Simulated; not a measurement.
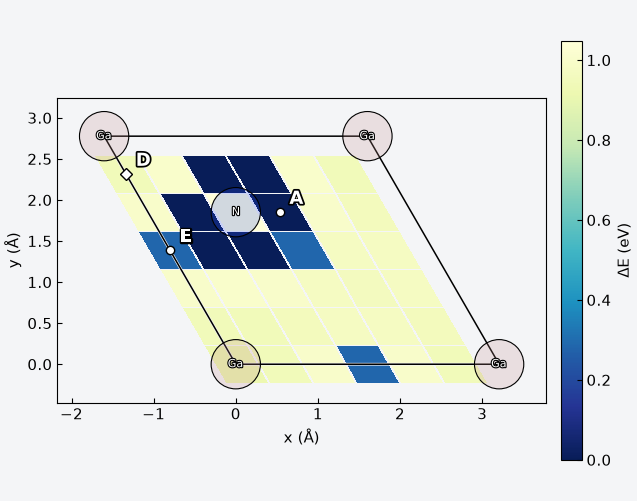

N on a two-dimensional sheet of GaN of the honeycomb type (2 atoms of substrate and one adsorbate in a 1 × 1 cell). N is moved over the surface cell; relaxed at each place: the height of the adsorbate's atoms; substrate rigid; the origin of the map has the adsorbate above Ga1. Places are given modulo a cell vector. The map is drawn in real space over the plane of the surface. Grid: 6 × 6 points; 10 points were computed and 26 follow by symmetry. Energies are in eV, from the lowest grid point. Energies and slopes of some neighbouring points disagree (a jump in structure or state, or too coarse a mesh). The relaxed height changes by up to 1.6 Å between neighbouring points. The magnetic moment jumps between some neighbouring points. With one adsorbate in each 1 × 1 cell, its nearest image is 3.2 Å away, so neighbouring adsorbates interact. The calculation used DFT PBE+D3(BJ), scalar-relativistic, plane waves, PAW. Settings: cutoff 420 eV, k-mesh 9×9×1, gaussian smearing 0.05 eV, spin-polarised.

In the figure: one coloured cell a grid point, labelled circles for the atoms of the top layer, the outline of one cell of the plane, lettered points.

**Rank the lettered points by energy, lowest first.**

A (0.00 eV), E (0.29 eV), D (0.94 eV).

PAW datasets: the set soft_1.

Run time: the run behind this (3 atoms in its input) took 6.9 min of wall time on one thread of Intel Xeon 6975P-C (Granite Rapids). The command was `dft run input.yaml --threads 1 --pin off --max-ram 3072MiB --backend cpu --events-out ev --progress --plain --runs-dir out`. The host was shared, so the time is rough. The program was a development build.
